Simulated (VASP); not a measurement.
# InSb (F-43m) under uniaxial stress along [001], part 2 of 2

How do the elastic response and the band edges of InSb follow uniaxial stress along [001]?

VASP 6.6.1, plane waves and PAW; the level of theory is named at each step.

So far: The starting structure; Relax the crystal, PBEsol; Strain across the axis, PBEsol; Band edges, HSE06; The table.

## (5) The table (continued)

Band edges at HSE06, counted from the valence-band top at Γ, with one row partly withheld:

```
strain along the axis (%)  gap (eV)  conduction band at Γ (eV)  Δ or X valley along z (eV)  Δ or X valley along x (eV)  L valley along [111] (eV)  L valley along [-111] (eV)  second valence level below the top (eV)  third valence level below the top (eV)
                   -2.000     0.388                      0.388                       1.588                       1.798                      1.073                       1.073                                    0.140                                   0.140
                   -1.500     0.403                      0.403                       1.647                       1.804                      1.096                       1.096                                    0.106                                   0.106
                   -1.000     0.417                      0.417                       1.707                       1.811                      1.119                       1.119                                    0.071                                   0.071
                   -0.500     0.433                      0.433                       1.767                       1.819                      1.141                       1.141                                    0.036                                   0.036
                        0     0.449                      0.449                       1.826                       1.826                      1.162                       1.162                                    0.000                                   0.000
                    0.500         ?                          ?                       1.850                       1.798                      1.147                       1.147                                    0.000                                   0.037
                    1.000     0.404                      0.404                       1.873                       1.771                      1.129                       1.129                                    0.000                                   0.073
                    1.500     0.380                      0.380                       1.896                       1.744                      1.111                       1.111                                    0.000                                   0.109
                    2.000     0.356                      0.356                       1.919                       1.717                      1.091                       1.091                                    0.000                                   0.146
```

Conduction masses, in electron masses:

```
strain along the axis (%)  conduction mass at Γ, along the axis  conduction mass at Γ, across it  L [111] mass, longitudinal  L [111] mass, transverse along [1-10]
                   -2.000                                 0.025                            0.029                       1.604                                  0.096
                   -1.500                                 0.025                            0.029                       1.651                                  0.097
                   -1.000                                 0.026                            0.028                       1.651                                  0.098
                   -0.500                                 0.026                            0.027                       1.634                                  0.098
                        0                                 0.027                            0.027                       1.653                                  0.099
                    0.500                                 0.027                            0.026                       1.632                                  0.100
                    1.000                                 0.027                            0.025                       1.650                                  0.101
                    1.500                                 0.028                            0.024                       1.681                                  0.102
                    2.000                                 0.028                            0.023                       1.652                                  0.103
```

## (6) A fit to the known rows

The quantity to fit is the conduction level at Γ above the mean of the three top valence levels at HSE06: 0.481, 0.473, 0.465, 0.457, 0.449, 0.428, 0.417, 0.404 eV in the rows shown.

Fitting a parabola to the 8 known rows (e: strain in %) gives E = − 0.001351 e² − 0.01890 e + 0.4481 in eV; the residuals are 4.9e-4 eV r.m.s.

For the withheld row, e = 0.5, the fit gives 0.4383 eV.

## (7) Prediction against calculation

The calculation gives 0.4409 eV, so the prediction is 0.0026 eV too low, more than twice the residual of the fit.

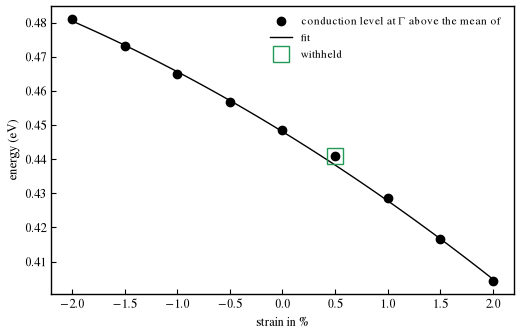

The rows, the fit and the withheld row.

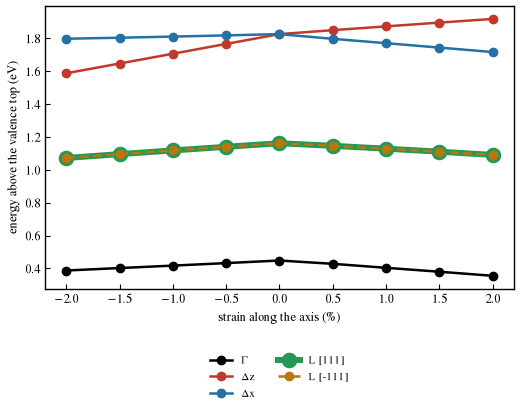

Conduction valleys at HSE06.

## (8) What came out

| Property | Result |
| --- | --- |
| Poisson ratio | 0.368 |
| Young's modulus along the axis | 35 GPa |
| gap of the unstrained cell, HSE06 | 0.45 eV |
| slope at zero strain of the conduction level at Γ above the mean of the three top valence levels, HSE06 | -19 meV per % |
| error of the predicted row | -2.6 meV |
| valence shear potential \|b\|, HSE06 | 1.76 eV |

In words: As a check, the curvature of the energy gives 34 GPa for the same modulus (energy per volume = E/2 × strain²), 3 % from the slope of the stress. At HSE06 the lowest conduction valley is Γ throughout, and the gap runs between 0.36 and 0.45 eV. Without spin-orbit coupling the three valence levels split by 3|b| times the difference of the strains; the rows within 1 % give |b| = 1.76 eV. The gap at PBEsol is under 0.05 eV in some or all rows and is left out; the elastic columns come from such cells and can be uneven. Hole masses are left out throughout, since the top bands are degenerate or cross in many series; of conduction masses, those of the Γ, L and (for Si and Ge under (001) strain) Δ valleys are kept where they change by under an eighth between rows. HSE06 ran on a coarser mesh than the semilocal levels. Spin-orbit coupling is left out at HSE06, so the valence splittings there lack it. Δ or X levels are the lowest on their line, refined by a parabola unless they lie at X; the gap is read from all points sampled and can differ from the lowest valley by some meV, or by tens of meV where strain moves the valence top off Γ. Temperature, zero-point motion and excitons are left out.

Measured cost of this study's runs, whether or not they are used above (VASP, InSb, 2 atoms, cutoff 450 eV), on shared hosts:

| run | level | k-mesh | hardware | runs | wall time |
| --- | --- | --- | --- | --- | --- |
| cell relaxation | PBEsol | 8×8×8 | 16 MPI ranks of Intel Xeon Platinum 8559C (Emerald Rapids) | 2 | 4.4 to 10 s each |
| relaxation of atoms | PBEsol | 8×8×8 | 4 MPI ranks of Intel Xeon Platinum 8559C (Emerald Rapids) | 22 | 5.4 to 8.6 s each |
| SCF | PBEsol | 4×4×4 | 4 MPI ranks of Intel Xeon Platinum 8559C (Emerald Rapids) | 9 | 3 to 4.2 s each |
| SCF and bands | HSE06 | 4×4×4 | 4 MPI ranks of Intel Xeon Platinum 8559C (Emerald Rapids) | 9 | 2.5 to 4.3 min each |

[Lines on the potential files, build, host, timing and source positions are cut from VASP's logs without a mark.]

[Logs are printed without paths, hosts, clocks, repeated set-up lines and the standing remarks that a program may print on its own settings, such as how far it seeks lower states.]

[Hosts, paths, dates, database ids (printed as entryN), source tags and the programs' standing remarks are cut or masked in the printed files.]

[In band tables of VASP the shares of atoms and orbitals are scaled to a sum of 1 inside the atoms' spheres.]
